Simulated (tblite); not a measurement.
## C4H11N: geometry relaxation

System: C4H11N, SMILES CCNCC.
Method: GFN2-xTB geometry optimisation, gas phase (tblite 0.8.0).

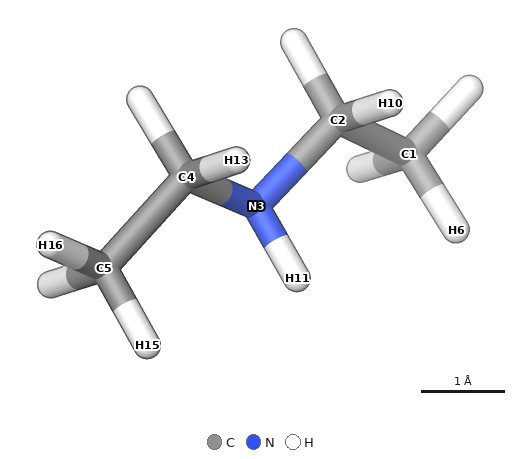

Fig. 1: The structure as given in the input (stick view, seen at a tilt; atoms are numbered from 1 in the order of the input). Bond lengths as drawn: C–C 1.50 to 1.51 Å, C–H 1.09 to 1.11 Å, C–N 1.45 to 1.47 Å and H–N 1.02 Å.

Input:
```
{"job": {"xc": "GFN2-xTB", "basis": "xTB", "kind": "relax"}, "charge": 0, "multiplicity": 1}
C     -2.398200     0.316300    -0.245200
C     -1.216100     0.166400     0.673000
N      0.007200    -0.076200    -0.100800
C      1.168100    -0.210400     0.750000
C      2.408100    -0.450800    -0.083600
H     -2.283000     1.173000    -0.920000
H     -2.555700    -0.575400    -0.857500
H     -3.311300     0.490100     0.344400
H     -1.388900    -0.685100     1.359100
H     -1.110600     1.067500     1.293900
H      0.139200     0.700600    -0.752800
H      1.034300    -1.073000     1.437000
H      1.308600     0.683900     1.376600
H      2.314000    -1.355600    -0.701500
H      2.591200     0.405000    -0.760300
H      3.285600    -0.567300     0.562600
```

The first line tells a small driver script what to run in tblite; the rest is the geometry in Å.

Launched with:
```bash
OMP_NUM_THREADS=1 python <driver script> task.json out
```

Output:
```
step      E/eV     max force
  0    -464.87647    0.969
  1    -464.90954    0.318
  2    -464.91642    0.231
  3    -464.92136    0.116
  4    -464.92312    0.091
  5    -464.92419    0.101
  6    -464.92484    0.097
  7    -464.92553    0.074
  8    -464.92604    0.049
  9    -464.92637    0.044
 10    -464.92658    0.040
 11    -464.92675    0.028
 12    -464.92675    0.028
 13    -464.92683    0.021
 14    -464.92693    0.020
 15    -464.92698    0.023
 16    -464.92708    0.021
 17    -464.92717    0.022
 18    -464.92730    0.023
 19    -464.92746    0.032
 20    -464.92767    0.035
 21    -464.92788    0.040
 22    -464.92808    0.041
 23    -464.92828    0.029
 24    -464.92845    0.032
 25    -464.92856    0.020
 26    -464.92860    0.017
 27    -464.92863    0.011
 28    -464.92866    0.012
 29    -464.92869    0.012
 30    -464.92871    0.012
 31    -464.92872    0.008
 32    -464.92873    0.008
 33    -464.92874    0.008
 34    -464.92875    0.009
 35    -464.92875    0.007
 36    -464.92876    0.005
 37    -464.92876    0.004
 38    -464.92876    0.007
 39    -464.92877    0.007
 40    -464.92877    0.004
 41    -464.92877    0.003
```

Trajectory as extended XYZ (Å, eV, eV/Å), 12 frames, from step=0 to step=41:
```
16
Properties=species:S:1:pos:R:3:forces:R:3 step=0 energy=-464.87647
C    -2.3982    0.3163   -0.2452   -0.8890   0.2260  -0.3120
C    -1.2161    0.1664    0.6730    0.4980  -0.3040  -0.0240
N     0.0072   -0.0762   -0.1008   -0.5730  -0.1370   0.3140
C     1.1681   -0.2104    0.7500    0.0820  -0.3250   0.1820
C     2.4081   -0.4508   -0.0836    0.6070   0.1050  -0.5040
H    -2.2830    1.1730   -0.9200    0.0760  -0.1900   0.1480
H    -2.5557   -0.5754   -0.8575    0.1460   0.1340   0.1550
H    -3.3113    0.4901    0.3444    0.2850  -0.0880  -0.1790
H    -1.3889   -0.6851    1.3591    0.2240   0.2150  -0.3120
H    -1.1106    1.0675    1.2939   -0.0320   0.1330   0.1450
H     0.1392    0.7006   -0.7528    0.0200  -0.2030   0.1730
H     1.0343   -1.0730    1.4370   -0.1720   0.3510  -0.3510
H     1.3086    0.6839    1.3766    0.1010   0.1040   0.1500
H     2.3140   -1.3556   -0.7015   -0.0850   0.3480   0.2640
H     2.5912    0.4050   -0.7603   -0.0760  -0.4090   0.3090
H     3.2856   -0.5673    0.5626   -0.2110   0.0400  -0.1570
16
Properties=species:S:1:pos:R:3:forces:R:3 step=3 energy=-464.92136
C    -2.4161    0.3213   -0.2515    0.0740   0.0080   0.0470
C    -1.2131    0.1664    0.6693   -0.0240   0.0690   0.0410
N    -0.0042   -0.0854   -0.0903    0.0340  -0.0550   0.0140
C     1.1743   -0.2134    0.7485   -0.0430   0.0710   0.0340
C     2.4210   -0.4485   -0.0923   -0.0820   0.0280   0.0770
H    -2.2796    1.1689   -0.9171    0.0090   0.0430  -0.0430
H    -2.5501   -0.5721   -0.8528    0.0260  -0.0340  -0.0100
H    -3.3089    0.4877    0.3417   -0.0870   0.0000   0.0140
H    -1.3769   -0.6795    1.3453    0.0570  -0.0320  -0.0520
H    -1.1133    1.0711    1.2999   -0.0420   0.0110   0.0190
H     0.1386    0.6855   -0.7412   -0.0050  -0.0950  -0.0070
H     1.0241   -1.0624    1.4232   -0.0700  -0.0150  -0.0460
H     1.3145    0.6846    1.3819    0.0640  -0.0250   0.0050
H     2.3094   -1.3440   -0.6934   -0.0500  -0.0430  -0.0340
H     2.5907    0.3946   -0.7535    0.0520   0.0700  -0.0750
H     3.2819   -0.5657    0.5571    0.0860   0.0000   0.0180
16
Properties=species:S:1:pos:R:3:forces:R:3 step=7 energy=-464.92553
C    -2.4151    0.3239   -0.2494   -0.0150   0.0000  -0.0120
C    -1.2137    0.1711    0.6728   -0.0100  -0.0110  -0.0040
N    -0.0050   -0.0892   -0.0855    0.0010   0.0490   0.0150
C     1.1726   -0.2096    0.7521    0.0390  -0.0190  -0.0100
C     2.4191   -0.4451   -0.0900    0.0240  -0.0040  -0.0270
H    -2.2785    1.1713   -0.9196   -0.0060  -0.0160   0.0240
H    -2.5440   -0.5727   -0.8507    0.0270   0.0200   0.0170
H    -3.3156    0.4867    0.3394    0.0230  -0.0030  -0.0360
H    -1.3687   -0.6836    1.3385   -0.0120  -0.0030   0.0230
H    -1.1189    1.0746    1.3048   -0.0050  -0.0060   0.0180
H     0.1384    0.6709   -0.7455    0.0000  -0.0160  -0.0720
H     1.0132   -1.0639    1.4173    0.0020  -0.0030   0.0180
H     1.3234    0.6845    1.3861   -0.0040   0.0010   0.0250
H     2.3014   -1.3426   -0.6929   -0.0180   0.0380   0.0220
H     2.5963    0.3974   -0.7578   -0.0100  -0.0300   0.0340
H     3.2876   -0.5648    0.5552   -0.0360   0.0030  -0.0350
16
Properties=species:S:1:pos:R:3:forces:R:3 step=11 energy=-464.92675
C    -2.4139    0.3244   -0.2491    0.0120  -0.0050  -0.0010
C    -1.2140    0.1723    0.6749    0.0110   0.0090   0.0030
N    -0.0040   -0.0842   -0.0825   -0.0030  -0.0180  -0.0060
C     1.1745   -0.2085    0.7536   -0.0200   0.0170   0.0050
C     2.4186   -0.4442   -0.0907   -0.0160  -0.0010   0.0070
H    -2.2786    1.1716   -0.9180    0.0120   0.0120  -0.0030
H    -2.5374   -0.5720   -0.8492    0.0120  -0.0150  -0.0180
H    -3.3167    0.4860    0.3340   -0.0060  -0.0060   0.0050
H    -1.3679   -0.6847    1.3395   -0.0050   0.0200   0.0000
H    -1.1223    1.0743    1.3098   -0.0010  -0.0040   0.0140
H     0.1379    0.6623   -0.7588   -0.0060  -0.0110   0.0060
H     1.0107   -1.0644    1.4175    0.0210   0.0160  -0.0040
H     1.3264    0.6833    1.3915   -0.0010  -0.0030   0.0120
H     2.2949   -1.3395   -0.6921   -0.0090  -0.0160  -0.0210
H     2.5970    0.3972   -0.7565   -0.0140   0.0200  -0.0070
H     3.2872   -0.5651    0.5508    0.0130  -0.0170   0.0080
16
Properties=species:S:1:pos:R:3:forces:R:3 step=14 energy=-464.92693
C    -2.4134    0.3242   -0.2493   -0.0020   0.0000  -0.0080
C    -1.2136    0.1728    0.6750   -0.0080   0.0010  -0.0010
N    -0.0043   -0.0851   -0.0827   -0.0030  -0.0010   0.0060
C     1.1738   -0.2077    0.7538    0.0130  -0.0020  -0.0040
C     2.4180   -0.4442   -0.0905    0.0050  -0.0010  -0.0100
H    -2.2779    1.1721   -0.9180    0.0070  -0.0020   0.0050
H    -2.5366   -0.5726   -0.8501    0.0150   0.0060  -0.0030
H    -3.3168    0.4856    0.3341    0.0100  -0.0090  -0.0080
H    -1.3682   -0.6836    1.3396   -0.0050   0.0060   0.0070
H    -1.1223    1.0742    1.3106    0.0040   0.0020   0.0060
H     0.1375    0.6617   -0.7585   -0.0040  -0.0080  -0.0020
H     1.0119   -1.0635    1.4175    0.0100   0.0030   0.0070
H     1.3263    0.6833    1.3923   -0.0060   0.0060   0.0070
H     2.2943   -1.3401   -0.6931   -0.0080   0.0130   0.0000
H     2.5961    0.3981   -0.7567   -0.0120  -0.0030   0.0090
H     3.2876   -0.5660    0.5510   -0.0140  -0.0100  -0.0110
16
Properties=species:S:1:pos:R:3:forces:R:3 step=18 energy=-464.92730
C    -2.4115    0.3239   -0.2512    0.0150   0.0040   0.0110
C    -1.2141    0.1740    0.6759    0.0100  -0.0070   0.0180
N    -0.0050   -0.0872   -0.0805    0.0050   0.0050   0.0140
C     1.1746   -0.2066    0.7546   -0.0120  -0.0050   0.0190
C     2.4164   -0.4441   -0.0921   -0.0160   0.0080   0.0070
H    -2.2745    1.1733   -0.9172   -0.0040   0.0060  -0.0060
H    -2.5298   -0.5724   -0.8537    0.0110   0.0070  -0.0030
H    -3.3152    0.4816    0.3317   -0.0130  -0.0040  -0.0130
H    -1.3709   -0.6800    1.3424   -0.0050  -0.0180   0.0100
H    -1.1213    1.0747    1.3131   -0.0030   0.0090  -0.0180
H     0.1354    0.6574   -0.7591    0.0030  -0.0090  -0.0040
H     1.0172   -1.0613    1.4199   -0.0110  -0.0150   0.0130
H     1.3244    0.6847    1.3945    0.0080   0.0010  -0.0210
H     2.2899   -1.3379   -0.6963   -0.0170   0.0040  -0.0090
H     2.5914    0.4001   -0.7554    0.0180   0.0100  -0.0090
H     3.2854   -0.5712    0.5482    0.0100   0.0040  -0.0090
16
Properties=species:S:1:pos:R:3:forces:R:3 step=22 energy=-464.92808
C    -2.4039    0.3244   -0.2533   -0.0190  -0.0030  -0.0050
C    -1.2140    0.1746    0.6829   -0.0140   0.0060  -0.0080
N    -0.0059   -0.0919   -0.0712   -0.0130  -0.0380  -0.0080
C     1.1748   -0.2062    0.7610    0.0050   0.0030  -0.0100
C     2.4100   -0.4418   -0.0950    0.0150  -0.0060  -0.0050
H    -2.2679    1.1773   -0.9156    0.0030   0.0040   0.0180
H    -2.5099   -0.5690   -0.8622    0.0060  -0.0060  -0.0030
H    -3.3147    0.4712    0.3210   -0.0160   0.0060  -0.0090
H    -1.3783   -0.6769    1.3523    0.0130   0.0120  -0.0070
H    -1.1200    1.0792    1.3136   -0.0090   0.0050   0.0060
H     0.1318    0.6439   -0.7605    0.0100  -0.0170   0.0280
H     1.0250   -1.0606    1.4300   -0.0190   0.0160  -0.0060
H     1.3233    0.6892    1.3940    0.0240   0.0020   0.0110
H     2.2735   -1.3298   -0.7058   -0.0150   0.0040  -0.0070
H     2.5864    0.4064   -0.7537    0.0120  -0.0010   0.0100
H     3.2824   -0.5812    0.5377    0.0180   0.0130  -0.0060
16
Properties=species:S:1:pos:R:3:forces:R:3 step=26 energy=-464.92860
C    -2.4017    0.3242   -0.2550   -0.0040  -0.0020  -0.0010
C    -1.2158    0.1755    0.6864   -0.0010  -0.0020  -0.0020
N    -0.0078   -0.0995   -0.0655    0.0060   0.0140   0.0070
C     1.1756   -0.2058    0.7642    0.0060  -0.0010   0.0020
C     2.4077   -0.4411   -0.0972    0.0010  -0.0010   0.0000
H    -2.2636    1.1809   -0.9119   -0.0030   0.0030   0.0060
H    -2.4966   -0.5676   -0.8681   -0.0100   0.0000  -0.0030
H    -3.3178    0.4655    0.3123   -0.0080  -0.0020  -0.0050
H    -1.3813   -0.6733    1.3580   -0.0050   0.0060   0.0080
H    -1.1209    1.0827    1.3139   -0.0040  -0.0060  -0.0040
H     0.1312    0.6325   -0.7577    0.0020   0.0000  -0.0090
H     1.0267   -1.0578    1.4359    0.0040   0.0040   0.0060
H     1.3266    0.6919    1.3943    0.0030  -0.0060  -0.0030
H     2.2609   -1.3239   -0.7132    0.0100   0.0010  -0.0010
H     2.5856    0.4104   -0.7512    0.0000   0.0000   0.0050
H     3.2837   -0.5856    0.5297    0.0020  -0.0070  -0.0050
16
Properties=species:S:1:pos:R:3:forces:R:3 step=29 energy=-464.92869
C    -2.4019    0.3239   -0.2556    0.0030   0.0000   0.0030
C    -1.2164    0.1755    0.6868    0.0030   0.0000   0.0040
N    -0.0075   -0.0994   -0.0637   -0.0030  -0.0050  -0.0070
C     1.1766   -0.2059    0.7649   -0.0080   0.0020   0.0040
C     2.4076   -0.4412   -0.0977   -0.0010   0.0000   0.0020
H    -2.2631    1.1820   -0.9102   -0.0050   0.0020  -0.0020
H    -2.4953   -0.5673   -0.8699   -0.0070   0.0020  -0.0050
H    -3.3193    0.4639    0.3100   -0.0030  -0.0040   0.0000
H    -1.3827   -0.6717    1.3602   -0.0020  -0.0040   0.0010
H    -1.1217    1.0827    1.3137   -0.0070   0.0090   0.0000
H     0.1313    0.6302   -0.7584    0.0010   0.0020  -0.0020
H     1.0280   -1.0565    1.4380    0.0040  -0.0050   0.0040
H     1.3278    0.6918    1.3943    0.0090   0.0080   0.0030
H     2.2599   -1.3227   -0.7149    0.0050  -0.0060  -0.0070
H     2.5851    0.4113   -0.7500    0.0030   0.0060  -0.0030
H     3.2842   -0.5877    0.5274    0.0080  -0.0060   0.0040
16
Properties=species:S:1:pos:R:3:forces:R:3 step=33 energy=-464.92874
C    -2.4024    0.3237   -0.2556   -0.0020   0.0010  -0.0020
C    -1.2168    0.1756    0.6871   -0.0020   0.0010  -0.0010
N    -0.0076   -0.0997   -0.0634    0.0020   0.0020   0.0070
C     1.1768   -0.2058    0.7655    0.0050  -0.0010  -0.0010
C     2.4080   -0.4415   -0.0977    0.0010  -0.0010   0.0000
H    -2.2641    1.1826   -0.9094   -0.0030   0.0000  -0.0020
H    -2.4966   -0.5667   -0.8711    0.0010   0.0020  -0.0020
H    -3.3206    0.4628    0.3091    0.0030  -0.0030   0.0050
H    -1.3833   -0.6714    1.3610    0.0010   0.0010  -0.0030
H    -1.1233    1.0837    1.3132   -0.0020   0.0000  -0.0030
H     0.1316    0.6296   -0.7586   -0.0020  -0.0020   0.0040
H     1.0287   -1.0563    1.4392    0.0030   0.0020  -0.0020
H     1.3299    0.6924    1.3944   -0.0010  -0.0020  -0.0040
H     2.2608   -1.3227   -0.7161    0.0000   0.0030   0.0010
H     2.5858    0.4119   -0.7494    0.0020  -0.0030   0.0020
H     3.2853   -0.5891    0.5268   -0.0040  -0.0010   0.0010
16
Properties=species:S:1:pos:R:3:forces:R:3 step=37 energy=-464.92876
C    -2.4025    0.3237   -0.2560    0.0000  -0.0010   0.0000
C    -1.2172    0.1759    0.6872    0.0000  -0.0010  -0.0010
N    -0.0075   -0.0999   -0.0621    0.0000  -0.0010  -0.0040
C     1.1775   -0.2057    0.7658   -0.0020   0.0000   0.0000
C     2.4081   -0.4417   -0.0979    0.0000   0.0000   0.0000
H    -2.2651    1.1830   -0.9094   -0.0030   0.0020   0.0020
H    -2.4963   -0.5660   -0.8724    0.0020  -0.0020   0.0000
H    -3.3205    0.4613    0.3094    0.0010   0.0000   0.0010
H    -1.3838   -0.6708    1.3612   -0.0020   0.0010   0.0010
H    -1.1244    1.0845    1.3126    0.0000  -0.0010   0.0000
H     0.1312    0.6285   -0.7580    0.0020   0.0020  -0.0020
H     1.0300   -1.0560    1.4399    0.0000  -0.0010   0.0020
H     1.3309    0.6927    1.3939    0.0010   0.0010   0.0000
H     2.2607   -1.3221   -0.7171   -0.0030  -0.0010  -0.0010
H     2.5863    0.4120   -0.7488    0.0040   0.0010   0.0000
H     3.2851   -0.5906    0.5265    0.0000   0.0000   0.0020
16
Properties=species:S:1:pos:R:3:forces:R:3 step=41 energy=-464.92877
C    -2.4028    0.3236   -0.2561    0.0000   0.0000   0.0010
C    -1.2173    0.1760    0.6868    0.0000   0.0010   0.0000
N    -0.0075   -0.0998   -0.0623    0.0000   0.0000  -0.0010
C     1.1775   -0.2057    0.7657    0.0010   0.0010  -0.0010
C     2.4083   -0.4419   -0.0979    0.0000   0.0000   0.0010
H    -2.2666    1.1836   -0.9090   -0.0010  -0.0010   0.0010
H    -2.4960   -0.5661   -0.8728    0.0000   0.0010   0.0010
H    -3.3203    0.4606    0.3102   -0.0010  -0.0030  -0.0010
H    -1.3844   -0.6704    1.3613    0.0010  -0.0010  -0.0010
H    -1.1249    1.0846    1.3122    0.0020   0.0020   0.0000
H     0.1315    0.6288   -0.7580    0.0010   0.0000   0.0000
H     1.0305   -1.0558    1.4402   -0.0020   0.0020  -0.0020
H     1.3314    0.6928    1.3936   -0.0020   0.0010   0.0010
H     2.2602   -1.3221   -0.7175    0.0000   0.0010   0.0010
H     2.5878    0.4120   -0.7484    0.0000  -0.0020   0.0010
H     3.2849   -0.5912    0.5271   -0.0010  -0.0030  -0.0010
```

Results in brief:

```json
{"quantity": "outcome", "value": "converged"}
{"quantity": "total energy", "value": "−464.9288 eV"}
{"quantity": "hardware", "value": "1 CPU thread, shared host"}
{"quantity": "peak memory", "value": "0.18 GiB"}
```

The GFN2-xTB geometry optimisation behind this (16 atoms in its input) took 0.19 s (wall time) on one thread of Arm Neoverse V1. The machine was shared with other jobs.
